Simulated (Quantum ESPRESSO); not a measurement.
# Band extrema and thermoelectric coefficients of AlGaAs2 ([001] superlattice of 1 + 1 monolayers, cell built by hand), part 5 of 7

Wanted: the gap, valleys, effective masses and constant-relaxation-time transport of AlGaAs2 ([001] superlattice of 1 + 1 monolayers, cell built by hand).

Quantum ESPRESSO 7.5; DFT PBEsol, scalar-relativistic, plane waves, GBRV ultrasoft pseudopotentials.

So far, gap on the ground-state mesh (eV): step 2 (a first look on a coarse mesh) 1.02; step 3 (relaxation) 1.01. The relaxed cell has a = 4.013, c = 5.654 Å (conventional setting).

The structure was built from a prototype and need not be the compound's stable phase.

## (6) Bands along a path

The levels are followed along a path through the zone.

A path through the symmetry points, for the eye.

The input, bands.in:

```
 &control
  verbosity = 'high'
    calculation='bands',
    prefix='x',
    outdir='./tmp',
    pseudo_dir='./pseudo',
 /
 &system
  nbnd = 26
    ibrav=0,
    nat=4,
    ntyp=3,
    ecutwfc=45.0,
    ecutrho=270.0,
    occupations='fixed',
 /
 &electrons
  diago_full_acc = .true.
  diago_thr_init = 1.0d-9
    conv_thr=1.0d-12,
    mixing_beta=0.7,
    electron_maxstep=100,
 /
ATOMIC_SPECIES
 Ga     69.7230  Ga.upf
 As     74.9216  As.upf
 Al     26.9815  Al.upf
CELL_PARAMETERS angstrom
     4.013382816    0.000000000    0.000000000
     0.000000000    4.013382816    0.000000000
     0.000000000    0.000000000    5.654219999
ATOMIC_POSITIONS crystal
 Ga     0.000000000   0.000000000   0.000000000
 As     0.000000000   0.500000000   0.250420608
 Al     0.500000000   0.500000000   0.500000000
 As     0.500000000   0.000000000   0.749579392
K_POINTS crystal
 75
   0.000000000  0.000000000  0.000000000 1
   0.000000000  0.062500000  0.000000000 1
   0.000000000  0.125000000  0.000000000 1
   0.000000000  0.187500000  0.000000000 1
   0.000000000  0.250000000  0.000000000 1
   0.000000000  0.312500000  0.000000000 1
   0.000000000  0.375000000  0.000000000 1
   0.000000000  0.437500000  0.000000000 1
      [... 67 more points cut here ...]
```

Launch:

```
$ OMP_NUM_THREADS=1 mpirun -n 4 pw.x -nk 4 -in bands.in > bands.out
```

The program printed:

```text
[banner, memory and clock lines left out]
Program PWSCF v.7.5

     Atomic positions and unit cell read from directory:
     ./tmp/x.save/

     Message from routine setup:
     using ibrav=0 with symmetry is DISCOURAGED, use correct ibrav instead

     G-vector sticks info

     bravais-lattice index     =            0
     lattice parameter (alat)  =       7.5842  a.u.
     unit-cell volume          =     614.5971 (a.u.)^3
     number of atoms/cell      =            4
     number of atomic types    =            3
     number of electrons       =        32.00
     number of Kohn-Sham states=           26
     kinetic-energy cutoff     =      45.0000  Ry
     charge density cutoff     =     270.0000  Ry
     Exchange-correlation= SLA  PW   PSX  PSC
                           (   1   4  10   8   0   0   0)

     celldm(1)=   7.584194  celldm(2)=   0.000000  celldm(3)=   0.000000
     celldm(4)=   0.000000  celldm(5)=   0.000000  celldm(6)=   0.000000

     crystal axes: (cart. coord. in units of alat)
               a(1) = (   1.000000   0.000000   0.000000 )
               a(2) = (   0.000000   1.000000   0.000000 )
               a(3) = (   0.000000   0.000000   1.408841 )

     reciprocal axes: (cart. coord. in units 2 pi/alat)
               b(1) = (  1.000000  0.000000  0.000000 )
               b(2) = (  0.000000  1.000000  0.000000 )
               b(3) = (  0.000000  0.000000  0.709803 )

     PseudoPot. # 1 for Ga read from file:
     ./pseudo/Ga.upf
     Pseudo is Ultrasoft + core correction, Zval = 19.0
     Using radial grid of  871 points,  6 beta functions with:
                l(1) =   0
                l(2) =   0
                l(3) =   1
                l(4) =   1
                l(5) =   2
                l(6) =   2
     Q(r) pseudized with  8 coefficients,  rinner =    1.250   1.250   1.250
                                                       1.250   1.250

     PseudoPot. # 2 for As read from file:
     ./pseudo/As.upf
     Pseudo is Ultrasoft + core correction, Zval =  5.0
     Using radial grid of  875 points,  6 beta functions with:
                l(1) =   0
                l(2) =   0
                l(3) =   1
                l(4) =   1
                l(5) =   2
                l(6) =   2
     Q(r) pseudized with  8 coefficients,  rinner =    1.300   1.300   1.300
                                                       1.300   1.300

     PseudoPot. # 3 for Al read from file:
     ./pseudo/Al.upf
     Pseudo is Ultrasoft + core correction, Zval =  3.0
     Using radial grid of  893 points,  3 beta functions with:
                l(1) =   0
                l(2) =   1
                l(3) =   2
     Q(r) pseudized with  8 coefficients,  rinner =    0.900   0.900   0.900
                                                       0.900   0.900

     atomic species   valence    mass     pseudopotential
     Ga               19.00    69.72300     Ga( 1.00)
     As                5.00    74.92160     As( 1.00)
     Al                3.00    26.98150     Al( 1.00)

      8 Sym. Ops. (no inversion) found

   Cartesian axes

     site n.     atom                  positions (alat units)
         1        Ga     tau(   1) = (   0.0000000   0.0000000   0.0000000  )
         2        As     tau(   2) = (   0.0000000   0.5000000   0.3528029  )
         3        Al     tau(   3) = (   0.5000000   0.5000000   0.7044207  )
         4        As     tau(   4) = (   0.5000000   0.0000000   1.0560385  )

   Crystallographic axes

     site n.     atom                  positions (cryst. coord.)
         1        Ga     tau(   1) = (  0.0000000  0.0000000  0.0000000  )
         2        As     tau(   2) = (  0.0000000  0.5000000  0.2504206  )
         3        Al     tau(   3) = (  0.5000000  0.5000000  0.5000000  )
         4        As     tau(   4) = (  0.5000000  0.0000000  0.7495794  )

     number of k points=    75
                       cart. coord. in units 2pi/alat
        k(    1) = (   0.0000000   0.0000000   0.0000000), wk =   0.0266667
        k(    2) = (   0.0000000   0.0625000   0.0000000), wk =   0.0266667
        k(    3) = (   0.0000000   0.1250000   0.0000000), wk =   0.0266667
        k(    4) = (   0.0000000   0.1875000   0.0000000), wk =   0.0266667
        k(    5) = (   0.0000000   0.2500000   0.0000000), wk =   0.0266667
        k(    6) = (   0.0000000   0.3125000   0.0000000), wk =   0.0266667
        [...]

                       cryst. coord.
        k(    1) = (   0.0000000   0.0000000   0.0000000), wk =   0.0266667
        k(    2) = (   0.0000000   0.0625000   0.0000000), wk =   0.0266667
        k(    3) = (   0.0000000   0.1250000   0.0000000), wk =   0.0266667
        k(    4) = (   0.0000000   0.1875000   0.0000000), wk =   0.0266667
        k(    5) = (   0.0000000   0.2500000   0.0000000), wk =   0.0266667
        k(    6) = (   0.0000000   0.3125000   0.0000000), wk =   0.0266667
        [...]

     Dense  grid:    46019 G-vectors     FFT dimensions: (  40,  40,  60)

     Smooth grid:    25041 G-vectors     FFT dimensions: (  36,  36,  45)

     Dynamical RAM for                 wfc:       1.24 MB

     Dynamical RAM for     wfc (w. buffer):       1.24 MB

     Dynamical RAM for           str. fact:       2.11 MB

     Dynamical RAM for           local pot:       0.00 MB

     Dynamical RAM for          nlocal pot:       3.01 MB

     Dynamical RAM for                qrad:       3.96 MB

     Dynamical RAM for          rho,v,vnew:       4.30 MB

     Dynamical RAM for           G-vectors:       2.82 MB

     Dynamical RAM for          h,s,v(r/c):       0.12 MB

     Dynamical RAM for          <psi|beta>:       0.02 MB

     Dynamical RAM for                 psi:       2.49 MB

     Dynamical RAM for                hpsi:       2.49 MB

     Dynamical RAM for                spsi:       2.49 MB

     Dynamical RAM for      wfcinit/wfcrot:       2.50 MB

     Dynamical RAM for           addusdens:      33.53 MB

     The potential is recalculated from file :
     ./tmp/x.save/charge-density

     Starting wfcs are   24 randomized atomic wfcs +    2 random wfcs

     Band Structure Calculation
     Davidson diagonalization with overlap

     Computing kpt #:     1  of    19 on this pool

     Computing kpt #:     2  of    19 on this pool

     Computing kpt #:     3  of    19 on this pool

     Computing kpt #:     4  of    19 on this pool

     Computing kpt #:     5  of    19 on this pool

     Computing kpt #:     6  of    19 on this pool

     Computing kpt #:     7  of    19 on this pool

     Computing kpt #:     8  of    19 on this pool

     Computing kpt #:     9  of    19 on this pool

     Computing kpt #:    10  of    19 on this pool

     Computing kpt #:    11  of    19 on this pool

     Computing kpt #:    12  of    19 on this pool

     Computing kpt #:    13  of    19 on this pool

     Computing kpt #:    14  of    19 on this pool

     Computing kpt #:    15  of    19 on this pool

     Computing kpt #:    16  of    19 on this pool

     Computing kpt #:    17  of    19 on this pool

     Computing kpt #:    18  of    19 on this pool

     Computing kpt #:    19  of    19 on this pool

     ethr =  1.00E-09,  avg # of iterations = 40.6

     End of band structure calculation

          k = 0.0000 0.0000 0.0000 (  3107 PWs)   bands (ev):

   -88.0378 -88.0357 -88.0357  -8.6973  -8.6205  -8.6205  -8.5798  -8.5577
    -6.4008  -4.1570  -0.2263   3.4544   3.4544   5.8645   5.8942   5.8942
     6.8994   7.2896   7.9419   9.8596   9.8658   9.8658  13.8943  15.2465
    15.4635  16.1008

          k = 0.0000 0.0625 0.0000 (  3111 PWs)   bands (ev):

   -88.0380 -88.0357 -88.0356  -8.6965  -8.6222  -8.6205  -8.5794  -8.5580
    -6.3726  -4.1542  -0.2114   3.2895   3.4800   5.4394   5.7832   5.8827
     7.2310   7.4411   8.1330   9.8592   9.8929   9.9888  14.0629  14.9494
    15.3395  15.8432

          k = 0.0000 0.1250 0.0000 (  3122 PWs)   bands (ev):

   -88.0381 -88.0358 -88.0357  -8.6942  -8.6268  -8.6203  -8.5783  -8.5590
    -6.2887  -4.1498  -0.1700   2.9157   3.5563   4.6743   5.5372   5.8458
     7.4745   7.9493   8.6838   9.8720   9.9740  10.3726  14.4127  14.5006
    15.0340  15.2965

          k = 0.0000 0.1875 0.0000 (  3134 PWs)   bands (ev):

   -88.0381 -88.0359 -88.0357  -8.6909  -8.6333  -8.6200  -8.5766  -8.5605
    -6.1518  -4.1560  -0.1102   2.5256   3.6809   3.8884   5.1537   5.7772
     7.6525   8.3985   9.5124   9.9812  10.1088  10.9205  13.9093  14.5942
    14.6856  14.7605

     [... levels at further points cut ...]
          k = 0.5000 0.5000 0.3549 (  3128 PWs)   bands (ev):

   -88.0380 -88.0359 -88.0359  -8.6780  -8.6780  -8.5946  -8.5792  -8.5630
    -4.1227  -4.1227  -0.5108   0.5709   2.4471   2.6117   2.7954   2.7954
    10.3149  10.3149  10.7027  11.2966  11.4576  11.4576  11.6193  12.1550
    16.1798  17.0345

     XML data file, pseudopotentials, collected wavefunctions
```

It took 47 s on 4 MPI ranks of Arm Neoverse N1, shared host; peak memory 0.09 GiB.

Electronic bands along the path, in eV, zero at the Fermi or highest occupied level of the dense run; v1 is the highest filled band, c1 the lowest empty one:

| point | v4 | v3 | v2 | v1 | c1 | c2 | c3 | c4 |
| --- | --- | --- | --- | --- | --- | --- | --- | --- |
| Γ | -2.44 | -0.03 | 0.00 | 0.00 | 1.00 | 1.40 | 2.05 | 3.96 |
| X | -3.12 | -3.12 | -1.09 | -1.05 | 2.85 | 3.11 | 5.56 | 5.67 |
| M | -2.42 | -2.42 | -2.42 | -2.40 | 1.35 | 1.35 | 1.44 | 2.37 |
| Γ | -2.44 | -0.03 | 0.00 | 0.00 | 1.00 | 1.40 | 2.05 | 3.96 |
| Z | -1.62 | -1.62 | -1.42 | -1.42 | 1.96 | 2.36 | 3.43 | 3.50 |
| R | -1.03 | -1.00 | -0.95 | -0.92 | 1.01 | 1.96 | 4.45 | 4.46 |
| A | -3.45 | -3.28 | -3.10 | -3.10 | 4.42 | 4.42 | 4.81 | 5.40 |
| Z | -1.62 | -1.62 | -1.42 | -1.42 | 1.96 | 2.36 | 3.43 | 3.50 |
| jump to X | -3.12 | -3.12 | -1.09 | -1.05 | 2.85 | 3.11 | 5.56 | 5.67 |
| R | -1.03 | -1.00 | -0.95 | -0.92 | 1.01 | 1.96 | 4.45 | 4.46 |
| jump to M | -2.42 | -2.42 | -2.42 | -2.40 | 1.35 | 1.35 | 1.44 | 2.37 |
| A | -3.45 | -3.28 | -3.10 | -3.10 | 4.42 | 4.42 | 4.81 | 5.40 |

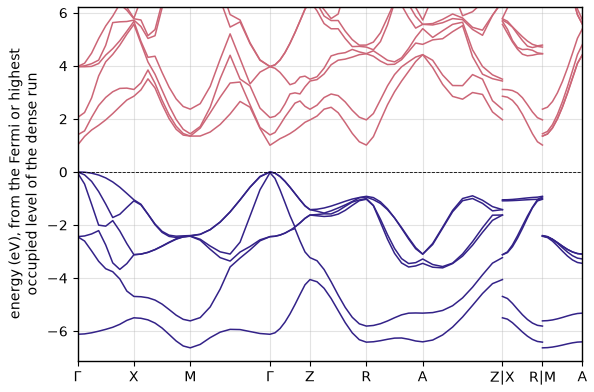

Electronic bands along the path; lines of filled and empty bands in two colours.

The path shows a direct gap of 1.00 eV (valence top at Γ, conduction bottom at Γ).

(Continued in part 6 of 7.)

[Launcher and loader lines and one remark on files are left out of these logs.]

[Logs are printed without paths, hosts, clocks, repeated set-up lines and the standing remarks that a program may print on its own settings, such as how far it seeks lower states.]

[Hosts, paths, dates, database ids (printed as entryN), source tags and the programs' standing remarks are cut or masked in the printed files.]
